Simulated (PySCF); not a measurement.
# What a change does: NMR shielding calculation on C2H7AlO

System: C2H7AlO, SMILES CC[O][AlH2].
Method of run 1: GIAO PBE0/pcSseg-2 NMR shielding, non-relativistic, gas phase (PySCF 2.14.0).

The geometry comes from this level: PBE0-D3(BJ)/def2-SVP. Text and figures count atoms from 1; the logs count them from 0 in places.

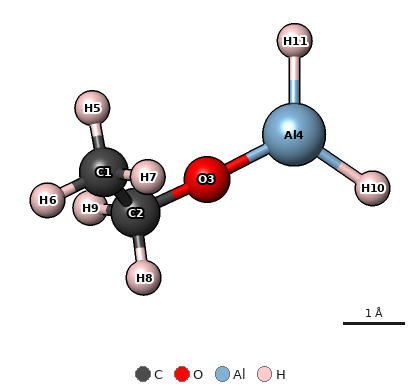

Figure 1. The input geometry (ball-and-stick view, seen at a tilt; atoms are numbered from 1 in the order of the input). Sticks mark near contacts. Bond lengths as drawn: Al–H 1.59 Å, Al–O 1.68 Å, C–C 1.52 Å, C–H 1.10 to 1.11 Å and C–O 1.38 Å.

Input, run 1:
```
{"job": {"kind": "nmr", "xc": "PBE0", "basis": "pcSseg-2", "pop": false}, "charge": 0, "multiplicity": 1}
C     -1.584919     0.205505     0.042633
C     -0.509530    -0.520932    -0.741690
O      0.760106    -0.158751    -0.337385
Al     2.234118     0.350874     0.274191
H     -1.503198     1.294120    -0.099273
H     -2.588150    -0.111525    -0.281725
H     -1.489133    -0.008142     1.118686
H     -0.643952    -1.614179    -0.629035
H     -0.630456    -0.302893    -1.819821
H      3.223258    -0.741494     0.858092
H      2.589136     1.895280     0.230533
```

The first line tells a small driver script what to run in PySCF; the rest is the geometry in Å.

Launched with:
```bash
OMP_NUM_THREADS=1 python <driver script> task.json out
```

Hardware: 1 CPU thread, shared host.

Output (run 1):
```
coarse grid: 9224 points
cycle   1  E = -397.7645179640  dE =  1.460e-01  |g| = 7.713e-01  |ddm| = 2.158e+00
cycle   2  E = -397.4422021331  dE =  3.223e-01  |g| = 1.472e+00  |ddm| = 1.354e+00
cycle   3  E = -397.8721711637  dE = -4.300e-01  |g| = 1.302e-01  |ddm| = 1.050e+00
cycle   4  E = -397.8751458476  dE = -2.975e-03  |g| = 5.614e-02  |ddm| = 9.786e-02
cycle   5  E = -397.8758671191  dE = -7.213e-04  |g| = 8.055e-03  |ddm| = 3.604e-02
cycle   6  E = -397.8758804630  dE = -1.334e-05  |g| = 1.258e-03  |ddm| = 5.595e-03
cycle   7  E = -397.8758807125  dE = -2.495e-07  |g| = 6.115e-04  |ddm| = 1.174e-03
final grid: 83120 points
cycle   8  E = -397.8785673328  dE = -5.907e-05  |g| = 7.673e-03  |ddm| = 3.363e-02
cycle   9  E = -397.8785551223  dE =  1.221e-05  |g| = 1.133e-02  |ddm| = 8.424e-03
cycle  10  E = -397.8785779678  dE = -2.285e-05  |g| = 1.180e-03  |ddm| = 5.243e-03
cycle  11  E = -397.8785782551  dE = -2.874e-07  |g| = 2.367e-04  |ddm| = 8.751e-04
cycle  12  E = -397.8785782680  dE = -1.285e-08  |g| = 3.908e-05  |ddm| = 1.632e-04
cycle  13  E = -397.8785782683  dE = -2.766e-10  |g| = 7.153e-06  |ddm| = 3.636e-05
converged SCF energy = -397.8785782683

GIAO shielding tensors (ppm)
atom      isotropic    diamagn.    paramagn.     s11        s22        s33       span
  0 C      159.999     242.025     -82.026    138.965    158.075    182.959     43.995
  1 C      119.455     235.741    -116.286     89.823    104.799    163.743     73.919
  2 O      229.485     397.176    -167.691    158.577    200.326    329.553    170.976
  3 Al     406.716     793.425    -386.709    343.561    389.064    487.523    143.962
  4 H       29.888      29.861       0.027     27.013     28.150     34.502      7.488
  5 H       30.169      28.336       1.833     26.716     27.337     36.454      9.738
  6 H       30.115      30.191      -0.076     27.295     28.367     34.683      7.388
  7 H       27.048      28.600      -1.552     22.191     27.270     31.683      9.493
  8 H       27.115      28.323      -1.208     22.344     27.183     31.819      9.475
  9 H       26.691      28.346      -1.655     23.375     24.763     31.936      8.561
 10 H       26.651      28.572      -1.921     23.249     24.968     31.735      8.486
```

For run 2 the input was changed thus:
```diff
-"xc": "PBE0"
+"xc": "B3LYP"
```

How does run 2 compare with run 1?

The total energies belong to different methods, so their difference says nothing on which is more stable or more accurate. The HOMO goes from −7.57 to −7.38 eV. The LUMO goes from −0.94 to −1.16 eV. Of all shieldings, the largest change is that of O3, by −10.0 ppm. The functional changes from PBE0 to B3LYP. The number of SCF iterations is the same.

Output (run 2):
```
coarse grid: 9224 points
cycle   1  E = -398.0748947436  dE =  1.528e-01  |g| = 8.541e-01  |ddm| = 2.167e+00
cycle   2  E = -397.5071237452  dE =  5.678e-01  |g| = 1.841e+00  |ddm| = 1.726e+00
cycle   3  E = -398.2033868051  dE = -6.963e-01  |g| = 1.738e-01  |ddm| = 1.434e+00
cycle   4  E = -398.2087112441  dE = -5.324e-03  |g| = 8.346e-02  |ddm| = 1.444e-01
cycle   5  E = -398.2102956507  dE = -1.584e-03  |g| = 1.248e-02  |ddm| = 5.325e-02
cycle   6  E = -398.2103300507  dE = -3.440e-05  |g| = 2.418e-03  |ddm| = 9.061e-03
cycle   7  E = -398.2103308938  dE = -8.431e-07  |g| = 1.100e-03  |ddm| = 1.949e-03
final grid: 83120 points
cycle   8  E = -398.2149317218  dE = -6.013e-05  |g| = 3.656e-03  |ddm| = 3.628e-02
cycle   9  E = -398.2149298175  dE =  1.904e-06  |g| = 4.745e-03  |ddm| = 4.247e-03
cycle  10  E = -398.2149342762  dE = -4.459e-06  |g| = 7.899e-04  |ddm| = 2.488e-03
cycle  11  E = -398.2149343601  dE = -8.392e-08  |g| = 3.792e-04  |ddm| = 6.512e-04
cycle  12  E = -398.2149343903  dE = -3.015e-08  |g| = 4.600e-05  |ddm| = 2.396e-04
cycle  13  E = -398.2149343907  dE = -4.349e-10  |g| = 9.055e-06  |ddm| = 4.521e-05
converged SCF energy = -398.2149343907

GIAO shielding tensors (ppm)
atom      isotropic    diamagn.    paramagn.     s11        s22        s33       span
  0 C      154.203     239.702     -85.499    132.483    151.894    178.233     45.750
  1 C      113.264     233.033    -119.769     83.589     98.836    157.366     73.776
  2 O      219.524     397.216    -177.692    145.651    191.271    321.649    175.998
  3 Al     400.928     793.106    -392.178    337.931    384.486    480.367    142.436
  4 H       29.989      29.796       0.193     27.301     28.356     34.311      7.010
  5 H       30.257      28.738       1.519     26.983     27.559     36.228      9.245
  6 H       30.220      30.049       0.171     27.590     28.572     34.499      6.909
  7 H       27.136      28.658      -1.522     22.373     27.415     31.621      9.248
  8 H       27.204      28.443      -1.240     22.527     27.333     31.752      9.225
  9 H       26.901      28.534      -1.633     23.597     24.996     32.110      8.513
 10 H       26.859      28.721      -1.862     23.468     25.198     31.911      8.443
```

The two runs side by side:

| quantity | run 1 | run 2 |
| --- | --- | --- |
| outcome | converged | converged |
| total energy (hartree) | −397.878578 | −398.214934 |
| HOMO (eV) | −7.57 | −7.38 |
| LUMO (eV) | −0.94 | −1.16 |
| dipole moment (D) | 0.89 | 0.92 |
| shielding of C1 (ppm) | 160.0 | 154.2 |
| shielding of C2 (ppm) | 119.5 | 113.3 |
| shielding of O3 (ppm) | 229.5 | 219.5 |
| shielding of Al4 (ppm) | 406.7 | 400.9 |
| shielding of H7 (ppm) | 30.1 | 30.2 |
| shielding of H10 (ppm) | 26.7 | 26.9 |
| shielding of H11 (ppm) | 26.7 | 26.9 |
| SCF iterations | 13 | 13 |
| basis functions | 249 | 249 |
| wall time (shared host) | 29 s | 37 s |

Hardware for the timed runs behind this: one thread of Arm Neoverse V1. The machines were shared with other jobs.
